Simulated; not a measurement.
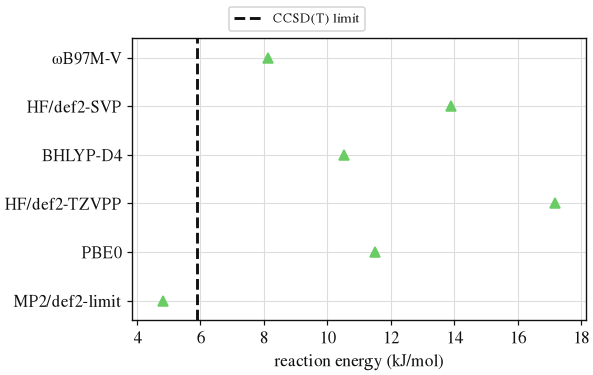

Electronic reaction energy of CH₃B₂FO (BB1OC1F) + BSiNH₅Cl (NB[SiH2]Cl) → B₂SiNH₆Cl (B[SiH](Cl)BN) + CH₂BFO (FC1BO1) (SMILES in brackets) at several levels (functionals in def2-TZVPP unless a basis is named), isolated molecules at PBE0-D4 triple-zeta geometries, minima by their frequencies, no zero-point or thermal terms. The line is frozen-core CCSD(T) at the basis limit (MP2 extrapolated from triple and quadruple zeta, plus CCSD(T) less MP2 in a smaller set). No dispersion term is added to PBE0. The distance of HF/def2-SVP to the limit includes basis error.

### Which level comes closest to the line (CCSD(T) limit), and which misses most?

Closest MP2/def2-limit (4.8 kJ/mol), against 5.9 kJ/mol; farthest HF/def2-TZVPP (17.2 kJ/mol).

### What range do the values span, the line included?

From 4.8 kJ/mol (MP2/def2-limit) to 17.2 kJ/mol (HF/def2-TZVPP).

Known limits of this run: one conformer of each flexible molecule.
